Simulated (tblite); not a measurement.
## MoF4: geometry relaxation

MoF4, multiplicity 3, computed with GFN2-xTB geometry optimisation, gas phase (tblite 0.8.0).

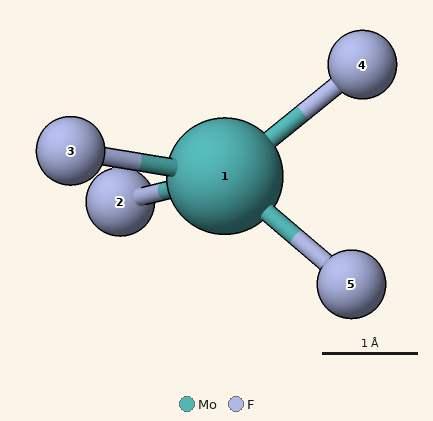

Figure 1. The structure as given in the input (ball-and-stick view, seen at a tilt; atoms are numbered from 1 in the order of the input). Sticks mark near contacts.

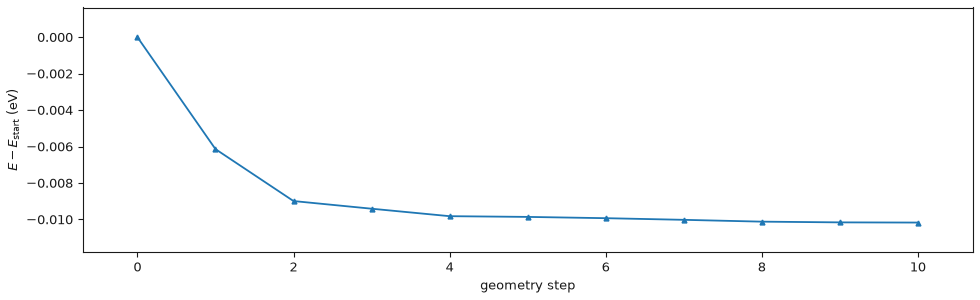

Figure 2. Progress of the relaxation, step by step (steps are counted from 0).

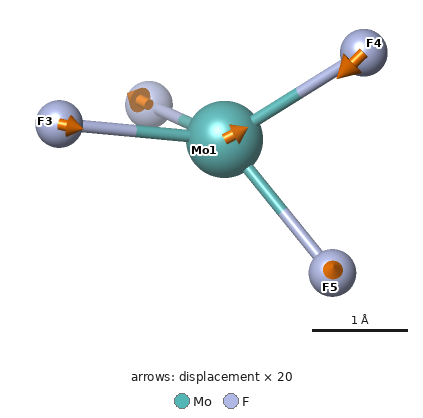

Figure 3. The starting structure with the displacements as orange arrows, magnified 20 times (ball-and-stick view, seen at a tilt). The two geometries are laid on each other by the best rigid fit. The atom that moves furthest after the best rigid fit is F4 (0.020 Å). By element the largest moves are F 0.020 Å, Mo 0.014 Å. Among the contacts that change: Mo1–F4 1.865 → 1.833 Å, Mo1–F2 1.810 → 1.833 Å. The energy falls by 0.010 eV in 10 geometry steps. The largest force component goes from 0.41 to 0.009 eV/Å. (Atoms are counted from 1 in the order of the input.)

These pictures come from the run below.

### Input file
```
{"job": {"kind": "relax", "xc": "GFN2-xTB", "basis": "xTB"}, "charge": 0, "multiplicity": 3}
Mo     0.016000    -0.007000    -0.005300
F      0.470300    -0.003300     1.746900
F      1.843000     0.002100    -0.158200
F     -1.159700     1.193100    -0.815600
F     -1.152400    -1.179300    -0.802300
```

The first line tells a small driver script what to run in tblite; the rest is the geometry in Å.

Launch command:
```bash
OMP_NUM_THREADS=1 python <driver script> task.json out
```

### What the program printed
```
step      E/eV     max force
  0    -574.49193    0.558
  1    -574.49807    0.259
  2    -574.50092    0.105
  3    -574.50134    0.088
  4    -574.50175    0.040
  5    -574.50179    0.033
  6    -574.50186    0.039
  7    -574.50195    0.050
  8    -574.50205    0.040
  9    -574.50209    0.017
 10    -574.50210    0.010
```

### Trajectory as extended XYZ (Å, eV, eV/Å), 11 frames, from step=0 to step=10
```
5
Properties=species:S:1:pos:R:3:forces:R:3 step=0 energy=-574.49193
Mo    0.0160   -0.0070   -0.0053   -0.3550   0.1300  -0.4110
F     0.4703   -0.0033    1.7469    0.0910   0.0160   0.3290
F     1.8430    0.0021   -0.1582   -0.0170   0.0100  -0.0390
F    -1.1597    1.1931   -0.8156    0.2280  -0.2450   0.1250
F    -1.1524   -1.1793   -0.8023    0.0530   0.0880  -0.0040
5
Properties=species:S:1:pos:R:3:forces:R:3 step=1 energy=-574.49807
Mo    0.0110   -0.0051   -0.0111   -0.1320   0.1080  -0.1950
F     0.4716   -0.0030    1.7516    0.0570   0.0140   0.1760
F     1.8428    0.0023   -0.1588   -0.0780   0.0080  -0.0230
F    -1.1564    1.1896   -0.8138    0.1480  -0.1560   0.0740
F    -1.1517   -1.1780   -0.8023    0.0050   0.0270  -0.0320
5
Properties=species:S:1:pos:R:3:forces:R:3 step=2 energy=-574.50092
Mo    0.0066   -0.0018   -0.0174    0.0740   0.0570   0.0260
F     0.4734   -0.0026    1.7572    0.0200   0.0080   0.0210
F     1.8405    0.0025   -0.1595   -0.1050   0.0030  -0.0070
F    -1.1518    1.1847   -0.8114    0.0430  -0.0440   0.0090
F    -1.1515   -1.1771   -0.8033   -0.0320  -0.0240  -0.0490
5
Properties=species:S:1:pos:R:3:forces:R:3 step=3 energy=-574.50134
Mo    0.0070   -0.0004   -0.0180    0.0670   0.0340   0.0460
F     0.4739   -0.0024    1.7584    0.0140   0.0060   0.0030
F     1.8386    0.0026   -0.1597   -0.0790   0.0010  -0.0070
F    -1.1504    1.1832   -0.8109    0.0210  -0.0240  -0.0020
F    -1.1519   -1.1773   -0.8041   -0.0230  -0.0160  -0.0390
5
Properties=species:S:1:pos:R:3:forces:R:3 step=4 energy=-574.50175
Mo    0.0088    0.0018   -0.0176    0.0020  -0.0050   0.0400
F     0.4750   -0.0021    1.7599    0.0070   0.0020  -0.0030
F     1.8347    0.0027   -0.1602   -0.0110  -0.0030  -0.0090
F    -1.1484    1.1811   -0.8105   -0.0040  -0.0040  -0.0140
F    -1.1528   -1.1778   -0.8060    0.0050   0.0100  -0.0140
5
Properties=species:S:1:pos:R:3:forces:R:3 step=5 energy=-574.50179
Mo    0.0090    0.0019   -0.0169   -0.0150  -0.0070   0.0290
F     0.4751   -0.0020    1.7599    0.0080   0.0020   0.0030
F     1.8342    0.0027   -0.1604   -0.0010  -0.0030  -0.0100
F    -1.1483    1.1808   -0.8107   -0.0020  -0.0060  -0.0120
F    -1.1528   -1.1777   -0.8064    0.0090   0.0140  -0.0100
5
Properties=species:S:1:pos:R:3:forces:R:3 step=6 energy=-574.50186
Mo    0.0090    0.0019   -0.0149   -0.0380  -0.0080   0.0070
F     0.4757   -0.0018    1.7602    0.0100   0.0020   0.0150
F     1.8333    0.0025   -0.1610    0.0120  -0.0030  -0.0100
F    -1.1482    1.1802   -0.8113    0.0020  -0.0080  -0.0070
F    -1.1526   -1.1772   -0.8074    0.0140   0.0170  -0.0050
5
Properties=species:S:1:pos:R:3:forces:R:3 step=7 energy=-574.50195
Mo    0.0081    0.0018   -0.0121   -0.0480  -0.0070  -0.0110
F     0.4767   -0.0015    1.7608    0.0100   0.0020   0.0240
F     1.8322    0.0023   -0.1620    0.0190  -0.0020  -0.0090
F    -1.1479    1.1792   -0.8123    0.0040  -0.0060  -0.0030
F    -1.1520   -1.1761   -0.8088    0.0140   0.0140  -0.0010
5
Properties=species:S:1:pos:R:3:forces:R:3 step=8 energy=-574.50205
Mo    0.0064    0.0015   -0.0087   -0.0360  -0.0040  -0.0180
F     0.4782   -0.0011    1.7621    0.0080   0.0020   0.0240
F     1.8312    0.0020   -0.1635    0.0160  -0.0020  -0.0060
F    -1.1475    1.1778   -0.8136    0.0030   0.0020   0.0000
F    -1.1510   -1.1745   -0.8107    0.0100   0.0030   0.0000
5
Properties=species:S:1:pos:R:3:forces:R:3 step=9 energy=-574.50209
Mo    0.0050    0.0013   -0.0073   -0.0140  -0.0010  -0.0100
F     0.4790   -0.0009    1.7630    0.0050   0.0020   0.0140
F     1.8309    0.0018   -0.1643    0.0050  -0.0020  -0.0020
F    -1.1472    1.1772   -0.8143    0.0000   0.0080   0.0000
F    -1.1504   -1.1737   -0.8116    0.0030  -0.0070  -0.0020
5
Properties=species:S:1:pos:R:3:forces:R:3 step=10 energy=-574.50210
Mo    0.0045    0.0012   -0.0073   -0.0010   0.0000  -0.0010
F     0.4792   -0.0008    1.7634    0.0030   0.0020   0.0060
F     1.8310    0.0017   -0.1644   -0.0010  -0.0010  -0.0010
F    -1.1472    1.1773   -0.8144   -0.0010   0.0090  -0.0010
F    -1.1503   -1.1738   -0.8117    0.0010  -0.0090  -0.0030
```

### Key numbers

```json
{"quantity": "outcome", "value": "converged"}
{"quantity": "total energy", "value": "−574.5021 eV"}
{"quantity": "hardware", "value": "1 CPU thread, shared host"}
{"quantity": "peak memory", "value": "0.18 GiB"}
```

Cost: the GFN2-xTB geometry optimisation behind this (5 atoms in its input) took 0.06 s of wall time on one thread of Intel Xeon Platinum 8259CL. The machine was shared with other jobs, which can slow a run.
